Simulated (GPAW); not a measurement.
# Magnetic state of 1 ML Cr on Cu(111), fcc site, 1 substrate layers from several starts, part 2 of 2

A self-consistent run ends on one state, which hangs on the start. Several orders of 1 ML Cr on Cu(111), fcc site, 1 substrate layers are started in GPAW and their energies compared.

GPAW 26.7.0; LDA; plane waves with GPAW's PAW setups, scalar-relativistic.

So far. Step 2 (Run 1 (ferro +)): After 27 cycles the seed has died away: no moment is left.

## (3) Run 2 (antiferro q=(0,1/2,0) +-)

Reversing part of the moments tests the sign of the couplings between them.

This order needs a doubled cell of 4 atoms. Its mesh is chosen so that both cells sample the same points.

order2.py

```python
import json
import numpy as np
from ase import Atoms
from ase.parallel import paropen, parprint
from gpaw import GPAW

atoms = Atoms(['Cu', 'Cu', 'Cr', 'Cr'],
    cell=[[2.556191, 0.0, 0.0],
         [-2.556192, 4.427452, 0.0],
         [0.0, 0.0, 16.089453]],
    scaled_positions=[[0.0, 0.0, 0.435068],
         [0.0, 0.5, 0.435068],
         [0.666667, 0.1666665, 0.564932],
         [0.666667, 0.6666665, 0.564932]],
    pbc=True,
    magmoms=[0.0, 0.0, 2.5, -2.5])
atoms.calc = GPAW(mode={'name': 'pw', 'ecut': 550},
    xc='LDA',
    kpts={'size': (12, 6, 1), 'gamma': True},
    occupations={'name': 'fermi-dirac', 'width': 0.05},
    convergence={'density': 0.001, 'energy': 1e-05},
    maxiter=200,
    symmetry={'tolerance': 1e-4},
    txt='order2.txt')
e = atoms.get_potential_energy(force_consistent=True)
res = {'free_energy': e, 'energy_sigma0': atoms.get_potential_energy(), 'fermi_energy': atoms.calc.get_fermi_level()}
res['moments'] = atoms.get_magnetic_moments().tolist()
res['total'] = atoms.get_magnetic_moment()
parprint('site moments (muB):', np.round(res['moments'], 3))
parprint(f"total moment: {res['total']:.3f} muB")
parprint(f'free energy: {e:.6f} eV')
atoms.calc.write('order2.gpw')
with paropen('results.json', 'w') as f:
    json.dump(res, f)
```

Run with:

```
OMP_NUM_THREADS=1 mpirun -n 2 gpaw python order2.py > order2.log
```

Numbers of over 12 decimals in the logs are rounded to 6 here.

The log of the run:

```text
site moments (muB): [ 0.012 -0.012  2.18  -2.18 ]
total moment: 0.000 muB
free energy: -25.502983 eV

--- order2.txt ---
Input parameters:
  mode=PW(ecut=550),
  convergence={'density': 0.001, 'energy': 1e-05},
  kpts=MonkhorstPack(size=(12, 6, 1), gamma=True),
  maxiter=200,
  occupations=Occupations(name='fermi-dirac', width=0.05),
  symmetry=Symmetry(tolerance=0.0001),
  xc=XC(name='LDA')

Diagonalizing LCAO Hamiltonian
Converting LCAO to pw mode

            Cr

              Cr
        Cu

          Cu

Atoms  # Å, Bohr magnetons
|   | symbol |         x |        y |        z |    initial magnetic moments |
|---|--------|-----------|----------|----------|-----------------------------|
| 0 |     Cu |  0.000000 | 0.000000 | 7.000006 | ( 0.0000,  0.0000,  0.0000) |
| 1 |     Cu | -1.278096 | 2.213726 | 7.000006 | ( 0.0000,  0.0000,  0.0000) |
| 2 |     Cr |  1.278097 | 0.737908 | 9.089447 | ( 0.0000,  0.0000,  2.5000) |
| 3 |     Cr |  0.000001 | 2.951634 | 9.089447 | ( 0.0000,  0.0000, -2.5000) |

Unit cell  # Å
| periodic |         x |        y |         z |   lengths |     angles |
|----------|-----------|----------|-----------|-----------|------------|
|      yes |  2.556191 | 0.000000 |  0.000000 |  2.556191 |  90.000000 |
|      yes | -2.556192 | 4.427452 |  0.000000 |  5.112382 |  90.000000 |
|      yes |  0.000000 | 0.000000 | 16.089453 | 16.089453 | 120.000014 |

Number of symmetries: 1

BZ-sampling:
  Number of BZ points: 72
  Number of IBZ points: 38

  Monkhorst-Pack size: [12, 6, 1]
  Monkhorst-Pack shift: [0.041667, 0.083333, 0.0]

Plane wave coefficients: 5390
Cutoff: 550.0 eV

Spin-components: 2 (collinear spins)
Bands:           25
Projectors:      24
Spin-degeneracy: 1
Datatype:        complex128

Parallelization:
  kpt:    2
  domain: 1
  band:   1

Density:
  Valence electrons: 34.0
  Components: 2
  Grid points: [14 28 90]
  Charge: 0.0  # |e|

Potential:
  Grid points: [14 28 90]

[... setups left out ...]
Reference energy: -146955.560818  # eV

eigensolver:
  PPCG
  Converge bands: occupied
  niter=2

density mixing:
  MSR1-Mixer
  Pratt-step length: 0.05
  Maximum mixing coefficient: 0.75
  Old densities: 10
  SVD Regularization: 0.005
  Good broyden scale: 1.0
  Trust region scale: 1.0
  Backstep threshold: 4.0
  History deletion threshold: 6.0
  Fourier metric: weight=20.0, sigma=0.015

occupation numbers:
  Fermi-Dirac:
    width: 0.0500  # eV

poisson solver:
  ecut: 4400.0  # eV

xc functional:
  name: None

convergence criteria:
- Maximum integral of absolute [dens]ity change: 0.001 electrons / valence electron
- Maximum [total energy] change in last 3 cyles: 1e-05 eV / valence electron
- Maximum integral of absolute [eigenst]ate change: 4e-08 eV^2 / valence electron
maximum number of iterations: 200

SCF iterations
|iter     |      energy | eigst |  dens |  magmom |
|---------|-------------|-------|-------|---------|
|iter:   1|       0s |  -54.486953 | +0.60 |       |  +0.0000|
|iter:   2|       7s |  -47.988130 | +1.00 | -0.15 |  -0.0000|
|iter:   3|      13s |  -32.175184 | +0.05 | -0.44 |  -0.0000|
|iter:   4|      21s |  -26.524308 | +0.10 | -0.67 |  +0.0000|
|iter:   5|      28s |  -25.926471 | -1.36 | -1.00 |  -0.0000|
|iter:   6|      36s |  -25.497380 | -0.80 | -1.13 |  -0.0000|
|iter:   7|      43s |  -25.450138 | -1.72 | -1.41 |  -0.0000|
|iter:   8|      51s |  -25.433424 | -2.02 | -1.51 |  -0.0000|
|iter:   9|      58s |  -25.444373 | -2.18 | -1.67 |  +0.0000|
|iter:  10|      66s |  -25.459763 | -2.46 | -1.83 |  -0.0000|
[... 13 iterations left out ...]
|iter:  24|     170s |  -25.482830c| -5.82 | -4.73c|  -0.0000|
|iter:  25|     176s |  -25.482832c| -5.95 | -4.58c|  -0.0000|
|iter:  26|     183s |  -25.482833c| -6.18 | -4.87c|  -0.0000|
|iter:  27|     190s |  -25.482833c| -6.30 | -5.23c|  -0.0000|
|iter:  28|     196s |  -25.482833c| -6.44 | -5.27c|  -0.0000|
|iter:  29|     203s |  -25.482833c| -6.65 | -5.43c|  +0.0000|
|iter:  30|     210s |  -25.482834c| -7.01 | -5.71c|  +0.0000|
|iter:  31|     216s |  -25.482834c| -7.16 | -5.75c|  +0.0000|
|iter:  32|     223s |  -25.482834c| -7.31 | -5.72c|  +0.0000|
|iter:  33|     229s |  -25.482834c| -7.45c| -6.00c|  +0.0000|

Converged in 33 steps
Energy contributions relative to reference atoms: (reference = -146955.560818)

Energy contributions:
  Kinetic:         -43.403949
  Coulomb:          29.085584
  Zero:              0.134347
  External:          0.000000
  Xc:              -11.278666
  Entropy:          -0.040298
  Spinorbit:         0.000000
  ----------------------------
  Free energy:     -25.502983
  Extrapolated:    -25.482834

dipole moment: (-0.878068, -12.437052, -0.042518)  # |e|*Ang

Total magnetic moment: (0.000000, 0.000000, 0.000002)

Local magnetic moments
|        x |        y |         z |
|----------|----------|-----------|
| 0.000000 | 0.000000 |  0.011729 |  # Cu   0
| 0.000000 | 0.000000 | -0.011729 |  # Cu   1
| 0.000000 | 0.000000 |  2.180323 |  # Cr   2
| 0.000000 | 0.000000 | -2.180318 |  # Cr   3

Fermi level: -1.201
Eigenvalues  # (at kpt = [-0.000, 0.000, 0.000])
| band index |      eig [eV] | occ [0-1] |      eig [eV] | occ [0-1] |
|------------|---------------|-----------|---------------|-----------|
|          0 |        -8.688 |     1.000 |        -8.688 |     1.000 |
|        ... |               |           |               |           |
|          8 |        -3.666 |     1.000 |        -3.666 |     1.000 |
|          9 |        -3.642 |     1.000 |        -3.642 |     1.000 |
|         10 |        -3.401 |     1.000 |        -3.401 |     1.000 |
|         11 |        -3.401 |     1.000 |        -3.401 |     1.000 |
|         12 |        -2.809 |     1.000 |        -2.809 |     1.000 |
|         13 |        -2.649 |     1.000 |        -2.649 |     1.000 |
|         14 |        -2.377 |     1.000 |        -2.377 |     1.000 |
|         15 |        -1.496 |     0.997 |        -1.496 |     0.997 |
|         16 |        -1.136 |     0.216 |        -1.136 |     0.216 |
|         17 |        -1.047 |     0.044 |        -1.047 |     0.044 |
|         18 |        -0.993 |     0.015 |        -0.993 |     0.015 |
|         19 |        -0.878 |     0.002 |        -0.878 |     0.002 |
|         20 |         0.403 |     0.000 |         0.403 |     0.000 |
|         21 |         0.835 |     0.000 |         0.835 |     0.000 |
|         22 |         1.177 |     0.000 |         1.177 |     0.000 |
|         23 |         1.797 |     0.000 |         1.797 |     0.000 |
|         24 |         1.853 |     0.000 |         1.853 |     0.000 |

No gap
No difference between direct/indirect transitions
```

It took 4 min on 2 MPI ranks of Intel Xeon Platinum 8559C (Emerald Rapids), shared host; peak memory 0.7 GiB; 8.1 min of CPU time.

Spin moment in the augmentation sphere by atom:

```tsv
atom	spin moment in the augmentation sphere (μB)
Cu1	0.01
Cu2	-0.01
Cr3	2.18
Cr4	-2.18
```

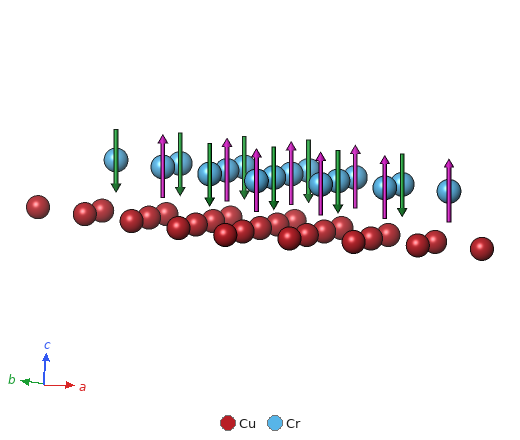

Spin moment in the augmentation sphere as arrows, the longest 2.18 μB. Up and down stand for the sign. Arrows give size and sign along the axis of quantisation, drawn up and down the page. The two directions have two colours. 4×2×1 cells are drawn. Some periodic images of atoms are drawn too.

This step gave:

```yaml
magnetization: 0 μB
final_state: antiferromagnetic
```

It lies 106 meV a seeded atom under the first start, and its largest moment is 2.18 μB against 1.2e-5 μB.

## (4) Run 3 (no spin polarisation)

A run without seeds gives the energy of the state without moments.

nospin.py

```python
import json
import numpy as np
from ase import Atoms
from ase.parallel import paropen, parprint
from gpaw import GPAW

atoms = Atoms(['Cu', 'Cr'],
    cell=[[2.556191, 0.0, 0.0],
         [-1.278096, 2.213726, 0.0],
         [0.0, 0.0, 16.089453]],
    scaled_positions=[[0.0, 0.0, 0.435068],
         [0.666667, 0.333333, 0.564932]],
    pbc=True)
atoms.calc = GPAW(mode={'name': 'pw', 'ecut': 550},
    xc='LDA',
    kpts={'size': (12, 12, 1), 'gamma': True},
    occupations={'name': 'fermi-dirac', 'width': 0.05},
    convergence={'density': 0.001, 'energy': 1e-05},
    maxiter=200,
    symmetry={'tolerance': 1e-4},
    txt='nospin.txt')
e = atoms.get_potential_energy(force_consistent=True)
res = {'free_energy': e, 'energy_sigma0': atoms.get_potential_energy(), 'fermi_energy': atoms.calc.get_fermi_level()}
parprint(f'free energy: {e:.6f} eV')
atoms.calc.write('nospin.gpw')
with paropen('results.json', 'w') as f:
    json.dump(res, f)
```

Run with:

```
OMP_NUM_THREADS=1 mpirun -n 2 gpaw python nospin.py > nospin.log
```

The log of the run:

```text
free energy: -12.645766 eV

--- nospin.txt ---
Input parameters:
  mode=PW(ecut=550),
  convergence={'density': 0.001, 'energy': 1e-05},
  kpts=MonkhorstPack(size=(12, 12, 1), gamma=True),
  maxiter=200,
  occupations=Occupations(name='fermi-dirac', width=0.05),
  symmetry=Symmetry(tolerance=0.0001),
  xc=XC(name='LDA')

Diagonalizing LCAO Hamiltonian
Converting LCAO to pw mode

           Cr

       Cu

[...]
|          0 |        -8.666 |     2.000 |
|        ... |               |           |
|          2 |        -4.174 |     2.000 |
|          3 |        -4.174 |     2.000 |
|          4 |        -3.915 |     2.000 |
|          5 |        -3.492 |     2.000 |
[...]
|         11 |         0.126 |     0.000 |
|         12 |         0.126 |     0.000 |
|         13 |         3.390 |     0.000 |
|         14 |         3.702 |     0.000 |

No gap
No difference between direct/indirect transitions

[key lines of the parts left out:]
Free energy:     -12.645766
Converged in 23 steps
dipole moment: (-0.405577, -6.244549, -0.040298)  # |e|*Ang
Fermi level: -1.299
```

Elapsed: 15 s, on 2 MPI ranks; peak memory 0.38 GiB.

This step gave:

```yaml
final_state: non-magnetic (no spin polarisation)
```

It ends in the same state without moments as the first start; the 6.1e-6 meV between them is numerical noise.

## (5) The states side by side

These are free energies at a smearing of 0.05 eV, so its entropy term is in the differences. They are divided by the number of seeded atoms, so that cells of unlike size compare. Wavevectors q in the names are fractions of the reciprocal vectors of the first run's cell.

Orders:

```tsv
start	final state	typed order kept	energy over the lowest (meV a seeded atom)	largest site moment (μB)	net moment (μB a primitive cell)	mesh matched	CPU time (s)
ferro +	non-magnetic	no	105.7	0	0	yes	66
antiferro q=(0,1/2,0) +-	antiferromagnetic	yes	0	2.18	0	yes	485
no spin polarisation	non-magnetic	-	105.7	0	0	yes	29.46
```

## (6) Summary of results

| Property | Result |
| --- | --- |
| lowest state found | antiferromagnetic (typed antiferro q=(0,1/2,0) +-) |
| largest site moment | 2.18 μB |
| next state | non-magnetic, 106 meV a seeded atom higher |
| energy gained by spin polarisation | 106 meV a seeded atom |

**Reading.** The lowest state found is antiferromagnetic, reached from the start antiferro q=(0,1/2,0) +-, with moments up to 2.18 μB. 1 start left the typed pattern (a sign turned or a seeded moment died), so such an energy belongs to the state reached, not the one typed. Only 3 starts are shown; other collinear patterns, canted and longer-period orders are not.

[Logs and program files are shortened in this print: banners, set-up blocks, solver, clock and traceback lines can be left out without a mark of their own.]

[Logs are printed without paths, hosts, clocks, repeated set-up lines and the standing remarks that a program may print on its own settings, such as how far it seeks lower states.]

[Hosts, paths, dates, database ids (printed as entryN), source tags and the programs' standing remarks are cut or masked in the printed files.]

[Where a cell is said to come from a database of computed structures, the database is the Materials Project.]
